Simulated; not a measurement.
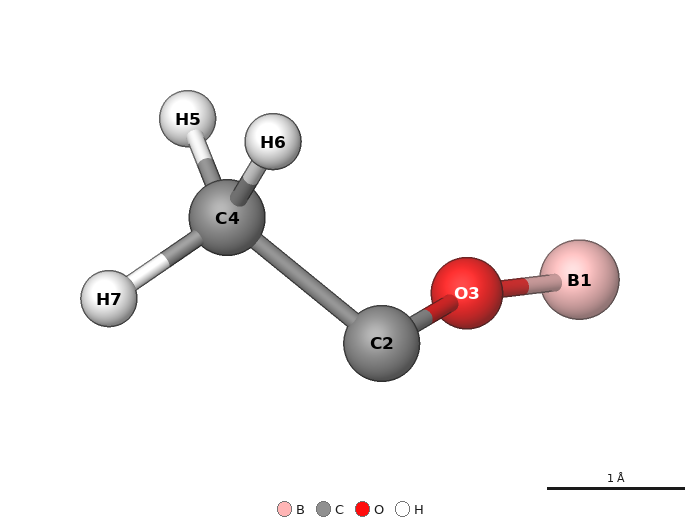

Computed geometry: PBE-D4/def2-SVP optimisation. No frequency run is at hand to confirm it as a minimum.

List the bonds and their lengths.

| bond | length (Å) |
| --- | --- |
| B1–O3 | 1.324 |
| C2–O3 | 1.336 |
| C2–C4 | 1.480 |
| C4–H5 | 1.112 |
| C4–H6 | 1.119 |
| C4–H7 | 1.111 |

A run of the calculation behind this (7 atoms in its input) took 40 s on 2 threads of Intel Xeon at 2.5 GHz. The host was shared, and the program was a development build.
